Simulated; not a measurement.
# Au(111) with 4 layers of random Au-Mo, 2x2: scattering by chemical disorder, part 2 of 2

How strongly does chemical disorder scatter in Au(111) with 4 layers of random Au-Mo, 2x2?

unnamed code; plane-wave DFT, PBE, PAW files; ballistic transport by layer matching (Landauer), zero bias; PAW set soft_1.

So far. Step 2 (With 4 alloy layers): Over the solved energies the transmission per spin lies between 1.18 and 1.25, out of 3.21 channels of the lead on average (up to 3.21).

### Step 3. With 8 alloy layers

System of this step: Au(111) with 8 layers of random Au-Mo, 2x2. The cell holds 56 atoms: 32 Au and 24 Mo. Its edges and angles: a = 5.768 Å, b = 5.768 Å, c = 33.006 Å, α = 87.5°, β = 92.5°, γ = 120.0°. It derives from Au. Regions: lead, 24 atoms (24 Au); scattering region, 32 atoms (8 Au and 24 Mo). The structure is stacked along c, and the current runs across the ab planes.

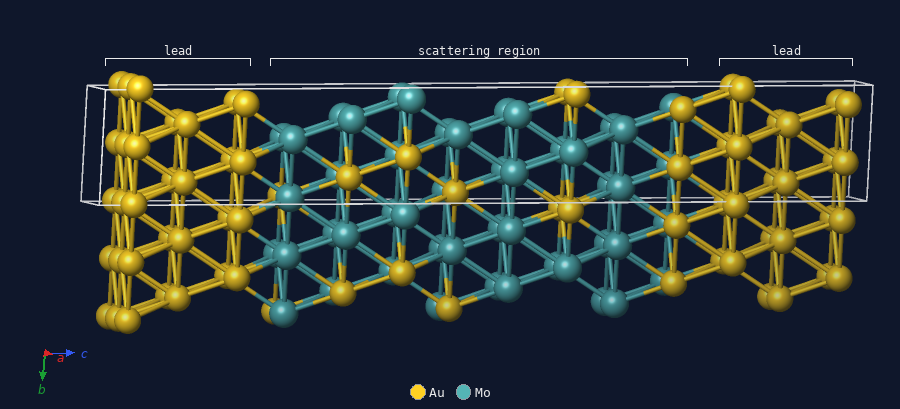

The cell of this step (gold yellow, molybdenum teal). 1×2×1 cells are drawn. Some periodic images of atoms are drawn too.

Contents of input.yaml:

```yaml
crystal:
  lattice:
    - [5.7675164607, 0.0, 0.0]
    - [-2.8837582304, 4.9948157718, 0.0]
    - [-1.4418791152, 0.8324692953, 32.9641022945]
  atoms:
    - { symbol: Au, position: [0.005952381, 0.994047619, 0.0357142857] }
    - { symbol: Au, position: [0.005952381, 0.494047619, 0.0357142857] }
    - { symbol: Au, position: [0.505952381, 0.994047619, 0.0357142857] }
    - { symbol: Au, position: [0.505952381, 0.494047619, 0.0357142857] }
    - { symbol: Au, position: [0.1845238095, 0.3154761905, 0.1071428571] }
    - { symbol: Au, position: [0.1845238095, 0.8154761905, 0.1071428571] }
    - { symbol: Au, position: [0.6845238095, 0.3154761905, 0.1071428571] }
    - { symbol: Au, position: [0.6845238095, 0.8154761905, 0.1071428571] }
    - { symbol: Au, position: [0.3630952381, 0.1369047619, 0.1785714286] }
    - { symbol: Au, position: [0.3630952381, 0.6369047619, 0.1785714286] }
    - { symbol: Au, position: [0.8630952381, 0.1369047619, 0.1785714286] }
    - { symbol: Au, position: [0.8630952381, 0.6369047619, 0.1785714286] }
    - { symbol: Au, position: [0.0416666667, 0.9583333333, 0.25] }
    - { symbol: Mo, position: [0.0416666667, 0.4583333333, 0.25] }
    - { symbol: Mo, position: [0.5416666667, 0.9583333333, 0.25] }
    - { symbol: Mo, position: [0.5416666667, 0.4583333333, 0.25] }
    - { symbol: Mo, position: [0.2202380952, 0.2797619048, 0.3214285714] }
    - { symbol: Mo, position: [0.2202380952, 0.7797619048, 0.3214285714] }
    - { symbol: Mo, position: [0.7202380952, 0.2797619048, 0.3214285714] }
    - { symbol: Au, position: [0.7202380952, 0.7797619048, 0.3214285714] }
    - { symbol: Mo, position: [0.3988095238, 0.1011904762, 0.3928571429] }
    - { symbol: Mo, position: [0.3988095238, 0.6011904762, 0.3928571429] }
    - { symbol: Mo, position: [0.8988095238, 0.1011904762, 0.3928571429] }
    - { symbol: Au, position: [0.8988095238, 0.6011904762, 0.3928571429] }
    - { symbol: Mo, position: [0.0773809524, 0.9226190476, 0.4642857143] }
    - { symbol: Mo, position: [0.0773809524, 0.4226190476, 0.4642857143] }
    - { symbol: Au, position: [0.5773809524, 0.9226190476, 0.4642857143] }
    - { symbol: Mo, position: [0.5773809524, 0.4226190476, 0.4642857143] }
    - { symbol: Mo, position: [0.255952381, 0.244047619, 0.5357142857] }
    - { symbol: Mo, position: [0.255952381, 0.744047619, 0.5357142857] }
    - { symbol: Mo, position: [0.755952381, 0.244047619, 0.5357142857] }
    - { symbol: Mo, position: [0.755952381, 0.744047619, 0.5357142857] }
    - { symbol: Au, position: [0.4345238095, 0.0654761905, 0.6071428571] }
    - { symbol: Mo, position: [0.4345238095, 0.5654761905, 0.6071428571] }
    - { symbol: Au, position: [0.9345238095, 0.0654761905, 0.6071428571] }
    - { symbol: Mo, position: [0.9345238095, 0.5654761905, 0.6071428571] }
    - { symbol: Mo, position: [0.1130952381, 0.8869047619, 0.6785714286] }
    - { symbol: Mo, position: [0.1130952381, 0.3869047619, 0.6785714286] }
    - { symbol: Mo, position: [0.6130952381, 0.8869047619, 0.6785714286] }
    - { symbol: Mo, position: [0.6130952381, 0.3869047619, 0.6785714286] }
    - { symbol: Mo, position: [0.2916666667, 0.2083333333, 0.75] }
    - { symbol: Mo, position: [0.2916666667, 0.7083333333, 0.75] }
    - { symbol: Au, position: [0.7916666667, 0.2083333333, 0.75] }
    - { symbol: Au, position: [0.7916666667, 0.7083333333, 0.75] }
    - { symbol: Au, position: [0.4702380952, 0.0297619048, 0.8214285714] }
    - { symbol: Au, position: [0.4702380952, 0.5297619048, 0.8214285714] }
    - { symbol: Au, position: [0.9702380952, 0.0297619048, 0.8214285714] }
    - { symbol: Au, position: [0.9702380952, 0.5297619048, 0.8214285714] }
    - { symbol: Au, position: [0.1488095238, 0.8511904762, 0.8928571429] }
    - { symbol: Au, position: [0.1488095238, 0.3511904762, 0.8928571429] }
    - { symbol: Au, position: [0.6488095238, 0.8511904762, 0.8928571429] }
    - { symbol: Au, position: [0.6488095238, 0.3511904762, 0.8928571429] }
    - { symbol: Au, position: [0.3273809524, 0.1726190476, 0.9642857143] }
    - { symbol: Au, position: [0.3273809524, 0.6726190476, 0.9642857143] }
    - { symbol: Au, position: [0.8273809524, 0.1726190476, 0.9642857143] }
    - { symbol: Au, position: [0.8273809524, 0.6726190476, 0.9642857143] }
kpoints:
  mp_grid: { grid: [5, 5, 1] }
hamiltonian:
  xc: pbe
  pseudopotentials: { kind: paw, paw: { folder: soft_1 } }
scf:
  occupations: { method: fermi_dirac, width: 0.1 }
output:
  transmission:
    leads: [[0, 4]]
    kmesh: [10, 10]
    e_range: [-0.05, 0.05]
    de: 0.05
  write_potential: true
  write_density: true
  volumetric_format: npy
```

Run with:

```
$ dft run input.yaml --threads 4 --pin off --max-ram 15360MiB --backend cpu --events-out ev --progress --plain --runs-dir out
```

Numbers of over 12 decimals in the logs are rounded to 6 here.

The log of the run:

```text
[...]
Crystal: 56 atoms, lattice volume = 949.619 Å³
Basis set: ecut = 420 eV, 18659 PW (Γ)
Bands: 567, of which v1, the nominal top of the filled ones, is band 472 counted from 1 (471 counted from 0)
Symmetry: 1 space group operations
[...]
k-points: 13 of 25 (time reversal used)
[...]
SCF iter   1: F=—  HF=-539881.683037 eV  |F-HF|=—  |Δ(HF+E_count)|=         —  Δρ=2.10e-1  dr2=1.36e4  ethr=3.10e-3  ⟨swp⟩=4.3  Hψ=20954  notcnv=0  defer=161
[...]
SCF iter  14: F=-539773.469777 eV  HF=-539773.469777 eV  |F-HF|=1.26e-8  |Δ(HF+E_count)|=   6.05e-9  Δρ=2.87e-7  dr2=1.30e-8  ethr=1.06e-11  ⟨swp⟩=8.5  Hψ=21045  notcnv=0
SCF 1 converged in 14 iterations: F = -539773.469777 eV  dr2 = 1.30e-8
[...]
transmission: 278 of 2756 steps passed
transmission: 552 of 2756 steps passed
[...]
transmission: 2756 of 2756 steps passed
SCF converged after 14 iterations
Free energy (F): -539773.469777 eV
[...]
Internal energy: -539772.143214 eV  (E = F + TS)
E sigma→0 (E₀):  -539772.806496 eV
Entropy (-TS):   -1.326564 eV (-23.689 meV/atom)
Fermi energy:    20.017326 eV
[...]
--- Band table (eV; the first three rows and the last of 13) ---
  k-point 0: bands = [... 468 lower, 20.3232, 20.3518, 20.4363, 20.4436, 20.4855, 20.5087, 20.5306, 20.5854, ... 91 higher]
  k-point 1: bands = [... 468 lower, 19.9611, 19.9785, 20.0280, 20.0819, 20.1245, 20.1567, 20.2272, 20.2648, ... 91 higher]
  k-point 2: bands = [... 468 lower, 19.7734, 19.8081, 19.8626, 19.9001, 19.9350, 19.9723, 20.0323, 20.0858, ... 91 higher]
  k-point 12: bands = [... 468 lower, 19.8115, 19.8638, 19.9374, 19.9673, 20.0067, 20.0539, 20.1343, 20.1935, ... 91 higher]
--- Transmission ---
  basis      : 253 plane waves across, 53 finite elements along
  points     : 52, standing for a mesh of 10 x 10
[...]
channels       : 3.210000e0 a spin
[...]
junction   : crystal 0 to crystal 0, 0.70 to 31.31 Å
    transmission   : 9.738899e-1 a spin
[...]
```

Run time: 21 min. Hardware: 4 threads of Arm Neoverse V1, shared host; peak memory 10 GiB.

This step gave:

```yaml
free_energy: -539773.4698 eV
energy_at_zero_smearing: -539772.8065 eV
fermi_energy: 20.02 eV
transmission_per_spin_nearest_the_fermi_level: 0.9739
step_of_the_lead_s_potential: 6.5 meV
```

Per spin. The transmission, zone mean by energy, zero at the Fermi level:

```tsv
energy (eV)	transmission, zone mean
-0.0500	0.994
0.0000	0.974
0.0500	1.00
```

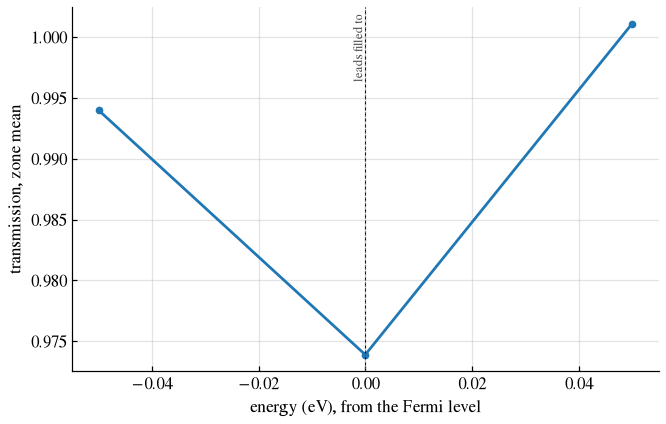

Transmission, zone mean, plotted against energy.

Over the solved energies the transmission per spin lies between 0.974 and 1.00, out of 3.21 channels of the lead on average (up to 3.21).

### Step 4. With 12 alloy layers

System of this step: Au(111) with 12 layers of random Au-Mo, 2x2. The cell holds 72 atoms: 36 Au and 36 Mo. Cell: a = 5.768 Å, b = 5.768 Å, c = 42.382 Å, α = 90.0°, β = 90.0°, γ = 120.0°. It derives from Au. Regions: lead, 24 atoms (24 Au); scattering region, 48 atoms (36 Mo and 12 Au). The structure is stacked along c, and the current runs across the ab planes.

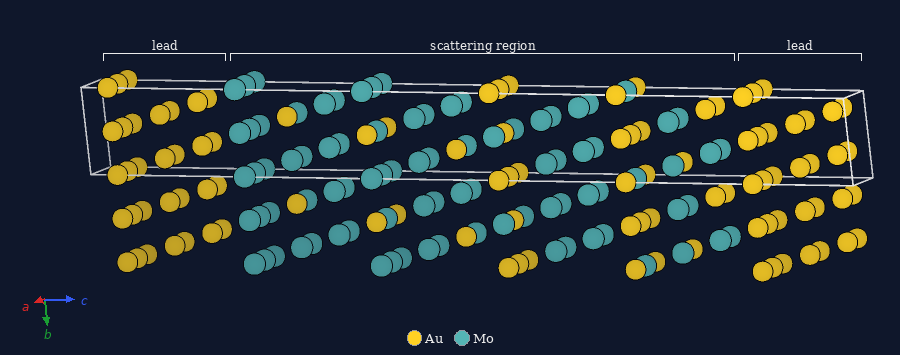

The cell of this step (gold yellow, molybdenum teal). 1×2×1 cells are drawn. Some periodic images of atoms are drawn too.

Contents of input.yaml:

```yaml
crystal:
  lattice:
    - [5.7675164607, 0.0, 0.0]
    - [-2.8837582304, 4.9948157718, 0.0]
    - [0.0, 0.0, 42.3824172358]
  atoms:
    - { symbol: Au, position: [0.0, 0.0, 0.0277777778] }
    - { symbol: Au, position: [0.0, 0.5, 0.0277777778] }
    - { symbol: Au, position: [0.5, 0.0, 0.0277777778] }
    - { symbol: Au, position: [0.5, 0.5, 0.0277777778] }
    - { symbol: Au, position: [0.1666666667, 0.3333333333, 0.0833333333] }
    - { symbol: Au, position: [0.1666666667, 0.8333333333, 0.0833333333] }
    - { symbol: Au, position: [0.6666666667, 0.3333333333, 0.0833333333] }
    - { symbol: Au, position: [0.6666666667, 0.8333333333, 0.0833333333] }
    - { symbol: Au, position: [0.3333333333, 0.1666666667, 0.1388888889] }
    - { symbol: Au, position: [0.3333333333, 0.6666666667, 0.1388888889] }
    - { symbol: Au, position: [0.8333333333, 0.1666666667, 0.1388888889] }
    - { symbol: Au, position: [0.8333333333, 0.6666666667, 0.1388888889] }
    - { symbol: Mo, position: [0.0, 0.0, 0.1944444444] }
    - { symbol: Mo, position: [0.0, 0.5, 0.1944444444] }
    - { symbol: Mo, position: [0.5, 0.0, 0.1944444444] }
    - { symbol: Mo, position: [0.5, 0.5, 0.1944444444] }
    - { symbol: Mo, position: [0.1666666667, 0.3333333333, 0.25] }
    - { symbol: Mo, position: [0.1666666667, 0.8333333333, 0.25] }
    - { symbol: Au, position: [0.6666666667, 0.3333333333, 0.25] }
    - { symbol: Mo, position: [0.6666666667, 0.8333333333, 0.25] }
    - { symbol: Mo, position: [0.3333333333, 0.1666666667, 0.3055555556] }
    - { symbol: Mo, position: [0.3333333333, 0.6666666667, 0.3055555556] }
    - { symbol: Mo, position: [0.8333333333, 0.1666666667, 0.3055555556] }
    - { symbol: Mo, position: [0.8333333333, 0.6666666667, 0.3055555556] }
    - { symbol: Mo, position: [0.0, 0.0, 0.3611111111] }
    - { symbol: Au, position: [0.0, 0.5, 0.3611111111] }
    - { symbol: Mo, position: [0.5, 0.0, 0.3611111111] }
    - { symbol: Mo, position: [0.5, 0.5, 0.3611111111] }
    - { symbol: Mo, position: [0.1666666667, 0.3333333333, 0.4166666667] }
    - { symbol: Mo, position: [0.1666666667, 0.8333333333, 0.4166666667] }
    - { symbol: Mo, position: [0.6666666667, 0.3333333333, 0.4166666667] }
    - { symbol: Mo, position: [0.6666666667, 0.8333333333, 0.4166666667] }
    - { symbol: Mo, position: [0.3333333333, 0.1666666667, 0.4722222222] }
    - { symbol: Mo, position: [0.3333333333, 0.6666666667, 0.4722222222] }
    - { symbol: Mo, position: [0.8333333333, 0.1666666667, 0.4722222222] }
    - { symbol: Au, position: [0.8333333333, 0.6666666667, 0.4722222222] }
    - { symbol: Au, position: [0.0, 0.0, 0.5277777778] }
    - { symbol: Mo, position: [0.0, 0.5, 0.5277777778] }
    - { symbol: Au, position: [0.5, 0.0, 0.5277777778] }
    - { symbol: Au, position: [0.5, 0.5, 0.5277777778] }
    - { symbol: Mo, position: [0.1666666667, 0.3333333333, 0.5833333333] }
    - { symbol: Mo, position: [0.1666666667, 0.8333333333, 0.5833333333] }
    - { symbol: Mo, position: [0.6666666667, 0.3333333333, 0.5833333333] }
    - { symbol: Mo, position: [0.6666666667, 0.8333333333, 0.5833333333] }
    - { symbol: Mo, position: [0.3333333333, 0.1666666667, 0.6388888889] }
    - { symbol: Mo, position: [0.3333333333, 0.6666666667, 0.6388888889] }
    - { symbol: Mo, position: [0.8333333333, 0.1666666667, 0.6388888889] }
    - { symbol: Mo, position: [0.8333333333, 0.6666666667, 0.6388888889] }
    - { symbol: Au, position: [0.0, 0.0, 0.6944444444] }
    - { symbol: Au, position: [0.0, 0.5, 0.6944444444] }
    - { symbol: Mo, position: [0.5, 0.0, 0.6944444444] }
    - { symbol: Au, position: [0.5, 0.5, 0.6944444444] }
    - { symbol: Mo, position: [0.1666666667, 0.3333333333, 0.75] }
    - { symbol: Au, position: [0.1666666667, 0.8333333333, 0.75] }
    - { symbol: Mo, position: [0.6666666667, 0.3333333333, 0.75] }
    - { symbol: Mo, position: [0.6666666667, 0.8333333333, 0.75] }
    - { symbol: Au, position: [0.3333333333, 0.1666666667, 0.8055555556] }
    - { symbol: Mo, position: [0.3333333333, 0.6666666667, 0.8055555556] }
    - { symbol: Au, position: [0.8333333333, 0.1666666667, 0.8055555556] }
    - { symbol: Mo, position: [0.8333333333, 0.6666666667, 0.8055555556] }
    - { symbol: Au, position: [0.0, 0.0, 0.8611111111] }
    - { symbol: Au, position: [0.0, 0.5, 0.8611111111] }
    - { symbol: Au, position: [0.5, 0.0, 0.8611111111] }
    - { symbol: Au, position: [0.5, 0.5, 0.8611111111] }
    - { symbol: Au, position: [0.1666666667, 0.3333333333, 0.9166666667] }
    - { symbol: Au, position: [0.1666666667, 0.8333333333, 0.9166666667] }
    - { symbol: Au, position: [0.6666666667, 0.3333333333, 0.9166666667] }
    - { symbol: Au, position: [0.6666666667, 0.8333333333, 0.9166666667] }
    - { symbol: Au, position: [0.3333333333, 0.1666666667, 0.9722222222] }
    - { symbol: Au, position: [0.3333333333, 0.6666666667, 0.9722222222] }
    - { symbol: Au, position: [0.8333333333, 0.1666666667, 0.9722222222] }
    - { symbol: Au, position: [0.8333333333, 0.6666666667, 0.9722222222] }
kpoints:
  mp_grid: { grid: [5, 5, 1] }
hamiltonian:
  xc: pbe
  pseudopotentials: { kind: paw, paw: { folder: soft_1 } }
scf:
  occupations: { method: fermi_dirac, width: 0.1 }
output:
  transmission:
    leads: [[0, 4]]
    kmesh: [10, 10]
    e_range: [-0.05, 0.05]
    de: 0.05
  write_potential: true
  write_density: true
  volumetric_format: npy
```

The log of the run:

```text
[...]
Crystal: 72 atoms, lattice volume = 1220.939 Å³
Basis set: ecut = 420 eV, 23937 PW (Γ)
Bands: 713, of which v1, the nominal top of the filled ones, is band 594 counted from 1 (593 counted from 0)
Symmetry: 1 space group operations
[...]
k-points: 13 of 25 (time reversal used)
[...]
SCF iter   1: F=—  HF=-652008.778578 eV  |F-HF|=—  |Δ(HF+E_count)|=         —  Δρ=2.29e-1  dr2=2.50e4  ethr=3.10e-3  ⟨swp⟩=4.7  Hψ=26589  notcnv=0  defer=94
[...]
SCF iter  14: F=-651844.759892 eV  HF=-651844.759892 eV  |F-HF|=4.05e-8  |Δ(HF+E_count)|=   1.44e-8  Δρ=4.73e-7  dr2=4.19e-8  ethr=8.42e-12  ⟨swp⟩=8.2  Hψ=26941  notcnv=0
SCF 1 converged in 14 iterations: F = -651844.759892 eV  dr2 = 4.19e-8
[...]
transmission: 350 of 3484 steps passed
transmission: 700 of 3484 steps passed
[...]
transmission: 3484 of 3484 steps passed
SCF converged after 14 iterations
Free energy (F): -651844.759892 eV
[...]
Internal energy: -651842.761115 eV  (E = F + TS)
E sigma→0 (E₀):  -651843.760504 eV
Entropy (-TS):   -1.998778 eV (-27.761 meV/atom)
Fermi energy:    19.866270 eV
[...]
--- Band table (eV; the first three rows and the last of 13) ---
  k-point 0: bands = [... 590 lower, 20.0892, 20.1134, 20.1379, 20.1924, 20.2677, 20.3088, 20.3344, 20.3726, ... 115 higher]
  k-point 1: bands = [... 590 lower, 19.8377, 19.8505, 19.8783, 19.9230, 19.9320, 19.9697, 19.9921, 20.0401, ... 115 higher]
  k-point 2: bands = [... 590 lower, 19.6880, 19.7147, 19.7322, 19.7655, 19.8080, 19.8650, 19.8888, 19.9273, ... 115 higher]
  k-point 12: bands = [... 590 lower, 19.7182, 19.7697, 19.8026, 19.8373, 19.8891, 19.9116, 19.9292, 19.9791, ... 115 higher]
--- Transmission ---
  basis      : 253 plane waves across, 67 finite elements along
  points     : 52, standing for a mesh of 10 x 10
[...]
channels       : 3.210000e0 a spin
[...]
junction   : crystal 0 to crystal 0, 0.70 to 40.73 Å
    transmission   : 7.795730e-1 a spin
[...]
```

It took 33 min on 4 threads; peak memory 8.7 GiB.

Numbers from this step:

- free energy: -651844.7599 eV
- energy at zero smearing: -651843.7605 eV
- Fermi energy: 19.87 eV
- transmission per spin nearest the Fermi level: 0.7796
- step of the lead's potential: 11.4 meV

Per spin. The transmission, zone mean by energy, zero at the Fermi level:

```tsv
energy (eV)	transmission, zone mean
-0.0500	0.833
0.0000	0.780
0.0500	0.795
```

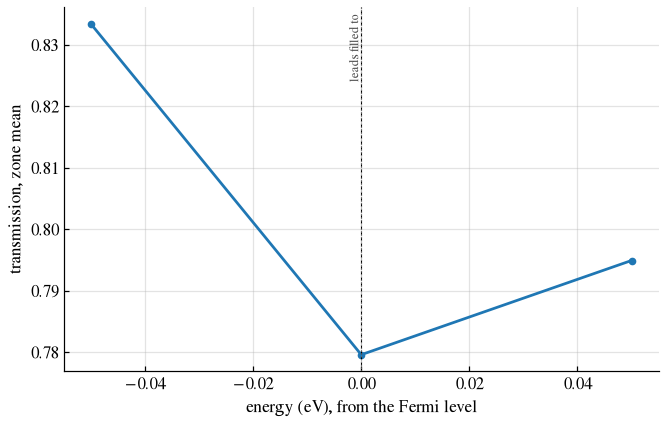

Transmission, zone mean against energy.

Over the solved energies the transmission per spin lies between 0.780 and 0.833, out of 3.21 channels of the lead on average (up to 3.21).

### Step 5. Resistance against length

This step: plane-wave DFT, PBE, PAW files; ballistic transport by layer matching (Landauer), zero bias; residual resistivity from the slope of the area resistance, atoms on the host's lattice; PAW set soft_1.

Numbers from this step:

| Property | Result |
| --- | --- |
| resistivity | 85.09 µΩ cm |
| intercept | 1.045 fΩ m² |
| scatter about the fit | 0.03490 fΩ m² |

Resistance, by row:

```tsv
run	length (Å)	T	channels N	RA (fΩ m²)
n4	9.418	1.227	3.21	1.871
n8	18.84	0.9896	3.21	2.599
n12	28.25	0.8026	3.21	3.474
```

Table of area resistance by length of the alloy:

```tsv
length of the alloy (Å)	area resistance (fΩ m²)
9.42	1.87
18.84	2.60
28.25	3.47
```

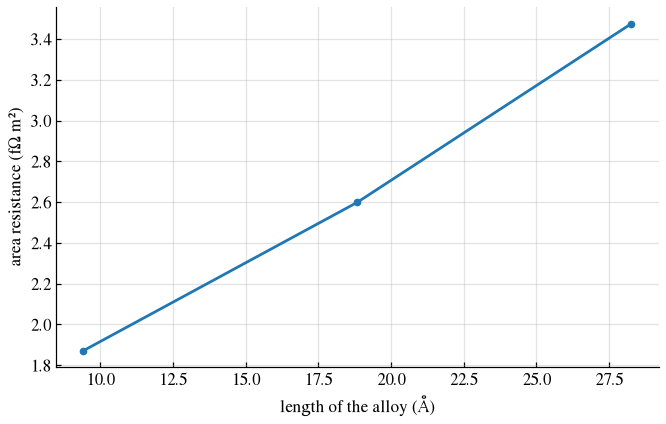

Area resistance, plotted against length of the alloy.

The area resistance goes from 1.9 to 3.5 fΩ m² between 9.4 and 28.3 Å, a slope of 85 µΩ cm.

By hand from the end points: (3.474 − 1.871) fΩ m² / (28.25 − 9.42) Å = 85 µΩ cm, since 1 fΩ m² per Å is 1000 µΩ cm.

### Step 6. What came out

```json
{"resistivity from the slope": "85.1 µΩ cm", "area resistance over 9.42 Å": "1.87 fΩ m²", "area resistance over 18.8 Å": "2.60 fΩ m²", "area resistance over 28.3 Å": "3.47 fΩ m²"}
```

**Reading.** The slope gives 85 µΩ cm. The points scatter by 0.035 fΩ m² about the line, with one random draw a length in a 2x2 cell, so the slope is a rough value. Read with a model of isotropic scattering on a spherical Fermi surface and the lead's 0.86×10¹⁵ S/m², this slope means a mean free path near 10 Å (a rough figure, since the alloy's own channel count differs); over these lengths the model's slope is within 3 % of its bulk resistivity. The atoms sit on the host's lattice, so scattering by size misfit is left out. With 75 % of Mo, whose own structure is another, this is a hypothetical phase. Spin-orbit coupling is left out, which matters for Au.

[Logs are printed without paths, hosts, clocks, repeated set-up lines and the standing remarks that a program may print on its own settings, such as how far it seeks lower states.]

[Hosts, paths, dates, database ids (printed as entryN), source tags and the programs' standing remarks are cut or masked in the printed files.]
